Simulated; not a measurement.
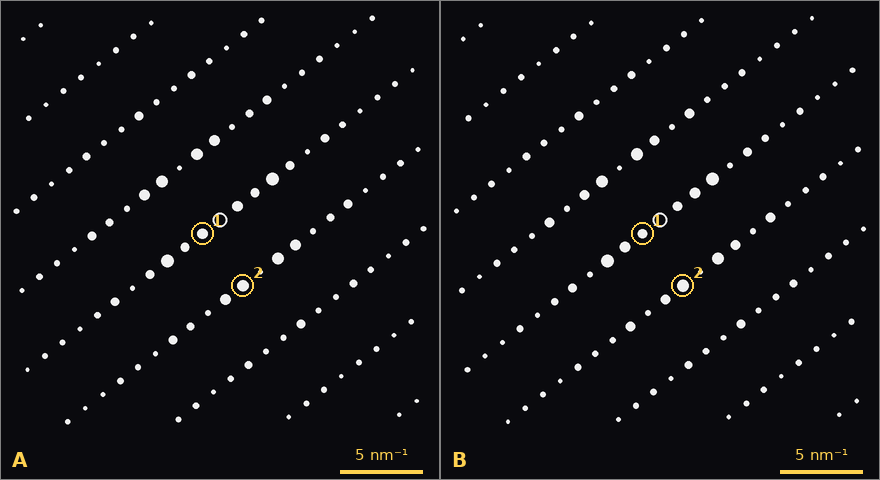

Kinematic electron diffraction patterns (120 kV, B = 0.5 Å², same scale) along [110] of the run's own cell, for the start and the end of one relaxation of AsHS with the program, DFT, PAW plane waves, r2scan. k mesh 9×9×4. The start is a generated model structure, and the relaxation ends in the nearest stationary point of its symmetry, not necessarily the ground state. Spot 1 is 0 0 -1 and spot 2 is -1 1 -1 in both.

Start structure:

```
CELL_PARAMETERS angstrom
3.49486 0.00000 0.00000
0.00000 3.49486 0.00000
0.00000 0.00000 7.34879
ATOMIC_POSITIONS crystal
As 0.00000 0.00000 0.00000
As 0.50000 0.50000 0.00000
S 0.50000 0.00000 0.63150
S 0.00000 0.50000 0.36850
H 0.50000 0.00000 0.26960
H 0.00000 0.50000 0.73040
```

Which pattern belongs to the start structure, and which to the relaxed one?

B is the start: its cell gives d(1) = 7.349 Å, d(2) = 2.342 Å and an angle of 71.4°. The spot positions hardly differ, so the intensities decide: those computed from the start structure match B, and A is the relaxed structure.

Name reflections whose intensity changes strongly on relaxation.

0 0 5 goes from 23 to 1.7 % of the strongest spot; 0 0 4 goes from 3.2 to 22 % of the strongest spot; 0 0 8 goes from 8.6 to 0.96 % of the strongest spot.

What did the relaxation do to the structure and the energy?

The cell was held fixed; with the mean shift removed, the atoms moved by up to 1.67 Å relative to the cell; the space group stayed P4/nmm (No. 129); the free energy fell by 800 meV an atom.

Run time: the run behind this (6 atoms in its input) took 2.7 min on 2 threads of Intel Xeon Platinum 8259CL (Skylake/Cascade Lake), with a peak memory of 0.73 GiB. Launch command: `dft run input.yaml --threads 2 --pin off --max-ram 2560MiB --backend cpu --events-out ev --progress --plain --runs-dir out`. The host was shared, and the program was a development build.
